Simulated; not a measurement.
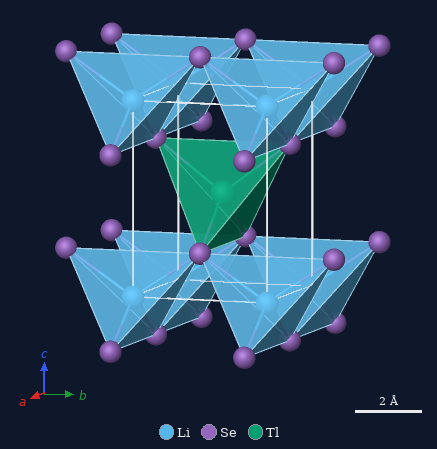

Structure drawing (polyhedral), viewed slightly off an axis. One conventional unit cell is framed, with atoms on its boundary repeated. A few atoms beyond the faces are included.

LiTlSe₂, space group P-4m2 (No. 115), a = 4.344 Å, b = 4.344 Å, c = 6.093 Å, α = 90.00°, β = 90.00°, γ = 90.00°. The model was built from a structure type filled with these elements by a generator (whether the compound takes this form wasn't checked). The cell was then strained or its atoms displaced on purpose. It was run through an electronic-structure code as a DFT input.

This one geometry was computed with an electronic-structure code (DFT, plane waves, PAW) at three levels of theory: HSE06, r2SCAN and PBE. It was relaxed with r2SCAN and then strained.

Question: Which level gives the highest pressure at this volume, and what does that say about its equilibrium volume?

Answer: Highest: PBE (-0.4 GPa), which points to the largest equilibrium volume. Lowest, with the smallest volume: HSE06 (-1.9 GPa) and r2SCAN (-1.6 GPa). Levels within 0.5 GPa of each other can't be told apart.

Question: How does the band gap change with the level of theory?

Answer: PBE: a gap of 0.38 eV, direct; r2SCAN: a gap of 0.63 eV, direct; HSE06: a gap of 1.08 eV, direct.

Question: Collect the results in a table.

Answer:
| level | cutoff (eV) | k-mesh of the run's cell | gap (eV) | pressure (GPa) |
| --- | --- | --- | --- | --- |
| HSE06 | 420 | 4×4×4 | 1.08 | -1.9 |
| r2SCAN | 500 | 6×6×4 | 0.63 | -1.6 |
| PBE | 420 | 6×6×4 | 0.38 | -0.4 |

Gaps are taken on the k-mesh, the band path or extra points of each run.

Wall time of the runs with 4 atoms in the input: PBE single point, 1.9 s; r2SCAN single point, 4 s; HSE06 single point, 48 s. They ran on 4 threads of Intel Xeon 6975P-C (Granite Rapids). Launch command: `dft run input.yaml --threads 4 --pin off --max-ram 3686MiB --backend cpu --events-out ev --progress --plain --runs-dir out`. Each time covers all that its run computed. The hosts were shared, and the program was a development build.
